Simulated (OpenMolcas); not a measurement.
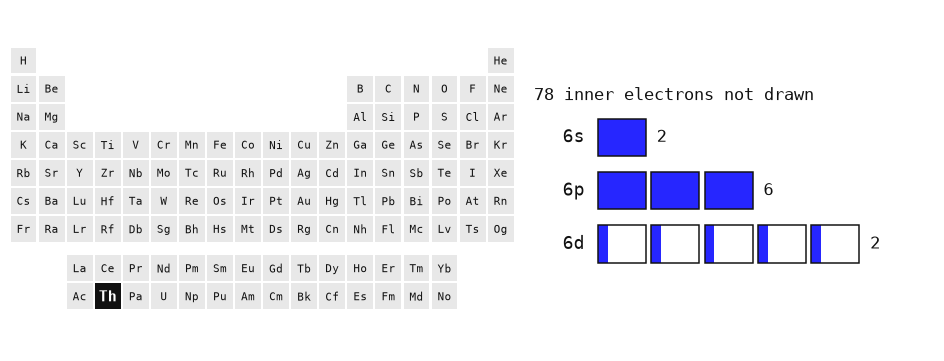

Left, the place of thorium in the periodic table; right, the outer shells of the leading configuration of the lowest level: a box for each of the 2l + 1 orbitals, shaded by the share of the shell that is filled, with the electron count at the right.

# Th²⁺: multiconfigurational calculation (part 1 of 2)

System: Th²⁺.
Method: state-averaged RASSCF, active space 2 electrons in the shells 6d 7s 7p; RAS3 7p with at most 2 electrons, basis ANO-RCC-VTZP, DKH2 scalar Hamiltonian, spin-orbit coupling by RASSI with atomic mean-field integrals (OpenMolcas).

**The input**
```
&GATEWAY
Coord
1

Th 0.0 0.0 0.0
Basis=ANO-RCC-VTZP
Group=XYZ
NoMove
AngMom=0.0 0.0 0.0
AMFI
&SEWARD
&RASSCF
FileOrb=start.orb
Symmetry=1
Spin=3
nActEl=2 0 0
Inactive=21 22
Ras2=6 0
CIRoot=15 15 1
SDav=15
CIMx=300
Iter=120 100
PrWF=0.3
OrbListing=Nothing
MaxOrb=0
Atom
>>> COPY $Project.JobIph JOBPRE
&RASSCF
FileOrb=start.orb
Symmetry=2
Spin=3
nActEl=2 0 2
Inactive=21 22
Ras2=6 0
Ras3=0 3
CIRoot=18 18 1
SDav=18
CIMx=300
Iter=120 100
PrWF=0.3
OrbListing=Nothing
MaxOrb=0
Thrs=2.0e-7 1.0e-1 5.0e-4
Atom
>>> COPY $Project.JobIph JOB001
&RASSCF
FileOrb=start.orb
Symmetry=2
Spin=1
nActEl=2 0 2
Inactive=21 22
Ras2=6 0
Ras3=0 3
CIRoot=18 18 1
SDav=18
CIMx=300
Iter=120 100
PrWF=0.3
OrbListing=Nothing
MaxOrb=0
Thrs=2.0e-7 1.0e-1 5.0e-4
Atom
CIOnly
>>> COPY $Project.JobIph JOB002
&RASSCF
FileOrb=start.orb
Symmetry=1
Spin=3
nActEl=2 0 2
Inactive=21 22
Ras2=6 0
Ras3=0 3
CIRoot=15 15 1
SDav=18
CIMx=300
Iter=120 100
PrWF=0.3
OrbListing=Nothing
MaxOrb=0
Thrs=2.0e-7 1.0e-1 5.0e-4
Atom
>>> COPY $Project.JobIph JOB003
&RASSCF
FileOrb=start.orb
Symmetry=1
Spin=1
nActEl=2 0 2
Inactive=21 22
Ras2=6 0
Ras3=0 3
CIRoot=27 27 1
SDav=27
CIMx=300
Iter=120 100
PrWF=0.3
OrbListing=Nothing
MaxOrb=0
Thrs=2.0e-7 1.0e-1 5.0e-4
Atom
CIOnly
>>> COPY $Project.JobIph JOB004
&RASSI
NrOfJobIphs=4 18 18 15 21
1 2 3 4 5 6 7 8 9 10 11 12 13 14 15 16 17 18
1 2 3 4 5 6 7 8 9 10 11 12 13 14 15 16 17 18
1 2 3 4 5 6 7 8 9 10 11 12 13 14 15
1 2 3 4 5 6 7 8 9 10 11 12 13 14 15 16 17 18 19 20 21
IphNames
JOB001
JOB002
JOB003
JOB004
EJob
SpinOrbit
DIPRint=1.0
SOCoupling=1000.0
Subsets=2
MEES
Property=10
'ANGMOM' 1 'ANGMOM' 2 'ANGMOM' 3 'MLTPL  1' 1 'MLTPL  1' 2 'MLTPL  1' 3
'AMFI' 1 'AMFI' 2 'AMFI' 3 'MLTPL  2' 6
SOProperty=3
'ANGMOM' 1 'ANGMOM' 2 'ANGMOM' 3
```

The file start.orb holds starting orbitals from an earlier step. A driver script formed the levels outside the program, from RASSI's spin-orbit matrix and the active-space energies, averaged over the components of each term or state.

Hardware: 1 thread of Arm Neoverse V1, 24 GiB of memory available, shared host.

Run as:
```bash
OMP_NUM_THREADS=1 MOLCAS_MEM=1689 MOLCAS_PROJECT=a pymolcas a.inp > a.log  # once for each step of the input, in one work folder
```

**The program's output (extracts)**
```
--- SEWARD ---
Basis set label: TH.ANO-RCC...9S8P6D4F2G1H.

      Electronic valence basis set:
      ------------------
      Associated Effective Charge  90.000000 au
      Associated Actual Charge     90.000000 au
      Nuclear Model: Point charge

      Shell  nPrim  nBasis  Cartesian Spherical Contaminant
         s      27       9        X
         p      24       8        X
         d      18       6                 X
         f      14       4                 X
         g       6       2                 X
         h       3       1                 X
                  Relativistic Douglas-Kroll-Hess integrals:
                    - DKH order of Hamiltonian: 2
                    - DKH order of Properties : 0
                  Atomic mean-field integrals
--- RASSCF ---
Wave function specifications:
      -----------------------------

      Number of closed shell electrons          86
      Number of electrons in active shells       2
      Max number of holes in RAS1 space          0
      Max nr of electrons in RAS3 space          2
      Number of inactive orbitals               43
      Number of active orbitals                  9
      Number of secondary orbitals              68
      Spin quantum number                      1.0
      State symmetry                             2
Orbital specifications:
      -----------------------

      Symmetry species                           1   2
                                                ag  au
      Frozen orbitals                            0   0
      Inactive orbitals                         21  22
      Active orbitals                            6   3
      RAS1 orbitals                              0   0
      RAS2 orbitals                              6   0
      RAS3 orbitals                              0   3
      Secondary orbitals                        30  38
      Deleted orbitals                           0   0
      Number of basis functions                 57  63
      Number of CSFs                            18
      Number of root(s) required                18
      Iter CI   SX   CI       RASSCF       Energy    max ROT     max BLB   max BLB  Level Ln srch  Step   QN
          iter iter root      energy       change     param      element    value   shift minimum  type update
 Nr of preliminary CI iterations:   1
      Total energies have been shifted. Add               -26000.00 au
        1   1    2    0  -419.76322433    0.00E+00  -1.60E-07   21  28 1 -8.02E-08   0.05   0.00    SX    NO
        2   1    1    0  -419.76322433    4.00E-11   0.00E+00   20  23 2 -9.66E-09   0.05   0.00    SX    NO
        3   1    1    0  -419.76322433   -1.09E-11   0.00E+00   20  23 2 -9.66E-09   0.05   0.00    SX    NO
        4   1    1    0  -419.76322433    7.28E-12   0.00E+00   20  23 2 -9.66E-09   0.05   0.00    SX    NO
      Convergence after  4 iterations
        5   1    1    0  -419.76322433   -2.55E-11   0.00E+00   20  23 2 -9.66E-09   0.05   0.00    SX    NO
      Natural orbitals and occupation numbers for root  1
      sym 1:  -0.000000   0.000000   0.185178   0.215319   0.599503  -0.000000
      sym 2:   0.599503   0.215319   0.185178
      Natural orbitals and occupation numbers for root  2
      sym 1:  -0.000000  -0.000000   0.028461   0.533066   0.438473  -0.000000
      sym 2:   0.533066   0.028461   0.438473
      Natural orbitals and occupation numbers for root  3
      sym 1:   0.533319  -0.000000   0.029910  -0.000000   0.436772  -0.000000
      sym 2:   0.533319   0.436772   0.029910
::    RASSCF root number  1 Total energy: -26419.76974314
::    RASSCF root number  2 Total energy: -26419.76974314
::    RASSCF root number  3 Total energy: -26419.76974314
::    RASSCF root number  4 Total energy: -26419.76974314
::    RASSCF root number  5 Total energy: -26419.76974314
::    RASSCF root number  6 Total energy: -26419.76974314
::    RASSCF root number  7 Total energy: -26419.76974314
::    RASSCF root number  8 Total energy: -26419.76729767
::    RASSCF root number  9 Total energy: -26419.76729767
::    RASSCF root number 10 Total energy: -26419.76729767
::    RASSCF root number 11 Total energy: -26419.76523496
::    RASSCF root number 12 Total energy: -26419.76523496
::    RASSCF root number 13 Total energy: -26419.76523496
::    RASSCF root number 14 Total energy: -26419.76523496
::    RASSCF root number 15 Total energy: -26419.76523496
::    RASSCF root number 16 Total energy: -26419.74058939
::    RASSCF root number 17 Total energy: -26419.74058939
::    RASSCF root number 18 Total energy: -26419.74058939
--- RASSCF ---
Wave function specifications:
      -----------------------------

      Number of closed shell electrons          86
      Number of electrons in active shells       2
      Max number of holes in RAS1 space          0
      Max nr of electrons in RAS3 space          2
      Number of inactive orbitals               43
      Number of active orbitals                  9
      Number of secondary orbitals              68
      Spin quantum number                      0.0
      State symmetry                             2
Orbital specifications:
      -----------------------

      Symmetry species                           1   2
                                                ag  au
      Frozen orbitals                            0   0
      Inactive orbitals                         21  22
      Active orbitals                            6   3
      RAS1 orbitals                              0   0
      RAS2 orbitals                              6   0
      RAS3 orbitals                              0   3
      Secondary orbitals                        30  38
      Deleted orbitals                           0   0
      Number of basis functions                 57  63
      Number of CSFs                            18
      Number of root(s) required                18
      Iter CI   SX   CI       RASSCF       Energy    max ROT     max BLB   max BLB  Level Ln srch  Step   QN
          iter iter root      energy       change     param      element    value   shift minimum  type update
 Nr of preliminary CI iterations:   1
        1   1    0    0-26419.73117147    0.00E+00   0.00E+00   24  27 2 -6.56E-03*  0.00   0.00    SX    NO
      Natural orbitals and occupation numbers for root  1
      sym 1:   0.162401   0.666630  -0.000000   0.170969   0.000000   0.000000
      sym 2:   0.666630   0.170969   0.162401
      Natural orbitals and occupation numbers for root  2
      sym 1:   0.159528  -0.000000   0.666563   0.173908   0.000000   0.000000
      sym 2:   0.666563   0.173908   0.159528
      Natural orbitals and occupation numbers for root  3
      sym 1:  -0.000000  -0.000000   0.192137   0.142434   0.665429  -0.000000
      sym 2:   0.192137   0.142434   0.665429
::    RASSCF root number  1 Total energy: -26419.77934393
::    RASSCF root number  2 Total energy: -26419.77934393
::    RASSCF root number  3 Total energy: -26419.77934393
::    RASSCF root number  4 Total energy: -26419.77934393
::    RASSCF root number  5 Total energy: -26419.77934393
::    RASSCF root number  6 Total energy: -26419.76227097
::    RASSCF root number  7 Total energy: -26419.76227097
::    RASSCF root number  8 Total energy: -26419.76227097
::    RASSCF root number  9 Total energy: -26419.72624112
::    RASSCF root number 10 Total energy: -26419.72624112
::    RASSCF root number 11 Total energy: -26419.72624112
::    RASSCF root number 12 Total energy: -26419.72624112
::    RASSCF root number 13 Total energy: -26419.72624112
::    RASSCF root number 14 Total energy: -26419.72624112
::    RASSCF root number 15 Total energy: -26419.72624112
::    RASSCF root number 16 Total energy: -26419.63128871
::    RASSCF root number 17 Total energy: -26419.63128871
::    RASSCF root number 18 Total energy: -26419.63128871
--- RASSCF ---
Wave function specifications:
      -----------------------------

      Number of closed shell electrons          86
      Number of electrons in active shells       2
      Max number of holes in RAS1 space          0
      Max nr of electrons in RAS3 space          2
      Number of inactive orbitals               43
      Number of active orbitals                  9
      Number of secondary orbitals              68
      Spin quantum number                      1.0
      State symmetry                             1
Orbital specifications:
      -----------------------

      Symmetry species                           1   2
                                                ag  au
      Frozen orbitals                            0   0
      Inactive orbitals                         21  22
      Active orbitals                            6   3
      RAS1 orbitals                              0   0
      RAS2 orbitals                              6   0
      RAS3 orbitals                              0   3
      Secondary orbitals                        30  38
      Deleted orbitals                           0   0
      Number of basis functions                 57  63
      Number of CSFs                            18
      Number of root(s) required                15
      Iter CI   SX   CI       RASSCF       Energy    max ROT     max BLB   max BLB  Level Ln srch  Step   QN
          iter iter root      energy       change     param      element    value   shift minimum  type update
 Nr of preliminary CI iterations:   1
      Total energies have been shifted. Add               -26000.00 au
        1   1    3    0  -419.93775433    0.00E+00   5.08E-05   20  23 2 -2.55E-07   0.05   0.00    SX    NO
        2   1    3    0  -419.93775433   -8.73E-11   1.56E-05   20  23 2 -5.96E-08   0.05   0.00    SX    NO
        3   1    2    0  -419.93775433    2.91E-11   6.32E-06   20  23 2 -1.22E-08   0.05   0.00    SX    NO
        4   1    2    0  -419.93775433    2.18E-11  -2.87E-06   20  26 2  3.93E-09   0.05   0.00    SX    NO
      Convergence after  4 iterations
        5   1    2    0  -419.93775433   -5.46E-11  -2.87E-06   20  29 2  2.74E-09   0.05   0.00    SX    NO
      Natural orbitals and occupation numbers for root  1
      sym 1:   0.709055   0.709055  -0.000000   0.290945   0.290945   0.000000
      sym 2:   0.000000   0.000000  -0.000000
      Natural orbitals and occupation numbers for root  2
      sym 1:   0.668020   0.331980  -0.000000   0.331980   0.668020   0.000000
      sym 2:   0.000000  -0.000000   0.000000
      Natural orbitals and occupation numbers for root  3
      sym 1:   0.078306   0.921694   0.921694   0.000000   0.078306  -0.000000
      sym 2:   0.000000   0.000000   0.000000
::    RASSCF root number  1 Total energy: -26419.94939043
::    RASSCF root number  2 Total energy: -26419.94939043
::    RASSCF root number  3 Total energy: -26419.94939043
::    RASSCF root number  4 Total energy: -26419.94939043
::    RASSCF root number  5 Total energy: -26419.94939043
::    RASSCF root number  6 Total energy: -26419.94939043
::    RASSCF root number  7 Total energy: -26419.94939043
::    RASSCF root number  8 Total energy: -26419.93391523
::    RASSCF root number  9 Total energy: -26419.93391523
::    RASSCF root number 10 Total energy: -26419.93391523
::    RASSCF root number 11 Total energy: -26419.93391523
::    RASSCF root number 12 Total energy: -26419.93391523
::    RASSCF root number 13 Total energy: -26419.91700191
::    RASSCF root number 14 Total energy: -26419.91700191
::    RASSCF root number 15 Total energy: -26419.91700191
--- RASSCF ---
Wave function specifications:
      -----------------------------

      Number of closed shell electrons          86
      Number of electrons in active shells       2
      Max number of holes in RAS1 space          0
      Max nr of electrons in RAS3 space          2
      Number of inactive orbitals               43
      Number of active orbitals                  9
      Number of secondary orbitals              68
      Spin quantum number                      0.0
      State symmetry                             1
Orbital specifications:
      -----------------------

      Symmetry species                           1   2
                                                ag  au
      Frozen orbitals                            0   0
      Inactive orbitals                         21  22
      Active orbitals                            6   3
      RAS1 orbitals                              0   0
      RAS2 orbitals                              6   0
      RAS3 orbitals                              0   3
      Secondary orbitals                        30  38
      Deleted orbitals                           0   0
      Number of basis functions                 57  63
      Number of CSFs                            27
      Number of root(s) required                27
      Iter CI   SX   CI       RASSCF       Energy    max ROT     max BLB   max BLB  Level Ln srch  Step   QN
          iter iter root      energy       change     param      element    value   shift minimum  type update
 Nr of preliminary CI iterations:   1
        1   1    0    0-26419.79798039    0.00E+00   0.00E+00   23  26 2 -1.97E-02*  0.00   0.00    SX    NO
      Natural orbitals and occupation numbers for root  1
      sym 1:   0.282654   0.263309   0.000343   0.749655   0.000767   0.702468
      sym 2:   0.000416   0.000001   0.000387
      Natural orbitals and occupation numbers for root  2
      sym 1:   0.801698   0.303876   0.003958   0.238472   0.642377   0.008816
      sym 2:   0.000447   0.000351   0.000006
      Natural orbitals and occupation numbers for root  3
      sym 1:   0.070021   0.362437   0.946279   0.113848   0.379149   0.127462
      sym 2:   0.000533   0.000168   0.000103
::    RASSCF root number  1 Total energy: -26419.94820216
::    RASSCF root number  2 Total energy: -26419.94820216
::    RASSCF root number  3 Total energy: -26419.94820216
::    RASSCF root number  4 Total energy: -26419.94820216
::    RASSCF root number  5 Total energy: -26419.94820216
::    RASSCF root number  6 Total energy: -26419.91746202
::    RASSCF root number  7 Total energy: -26419.90385713
::    RASSCF root number  8 Total energy: -26419.90385713
::    RASSCF root number  9 Total energy: -26419.90385713
::    RASSCF root number 10 Total energy: -26419.90385713
::    RASSCF root number 11 Total energy: -26419.90385713
::    RASSCF root number 12 Total energy: -26419.90385713
::    RASSCF root number 13 Total energy: -26419.90385713
::    RASSCF root number 14 Total energy: -26419.90385713
::    RASSCF root number 15 Total energy: -26419.90385713
::    RASSCF root number 16 Total energy: -26419.87455060
::    RASSCF root number 17 Total energy: -26419.87455060
::    RASSCF root number 18 Total energy: -26419.87455060
::    RASSCF root number 19 Total energy: -26419.87455060
::    RASSCF root number 20 Total energy: -26419.87455060
::    RASSCF root number 21 Total energy: -26419.83147845
::    RASSCF root number 22 Total energy: -26419.43562030
::    RASSCF root number 23 Total energy: -26419.43562030
::    RASSCF root number 24 Total energy: -26419.43562030
::    RASSCF root number 25 Total energy: -26419.43562030
::    RASSCF root number 26 Total energy: -26419.43562030
::    RASSCF root number 27 Total energy: -26419.36995057
```

(Continued in part 2.) Outcome of the run: converged.

Timing: the OpenMolcas run behind this took 51 s of wall time on one thread of Arm Neoverse V1. The machine was shared with other jobs.
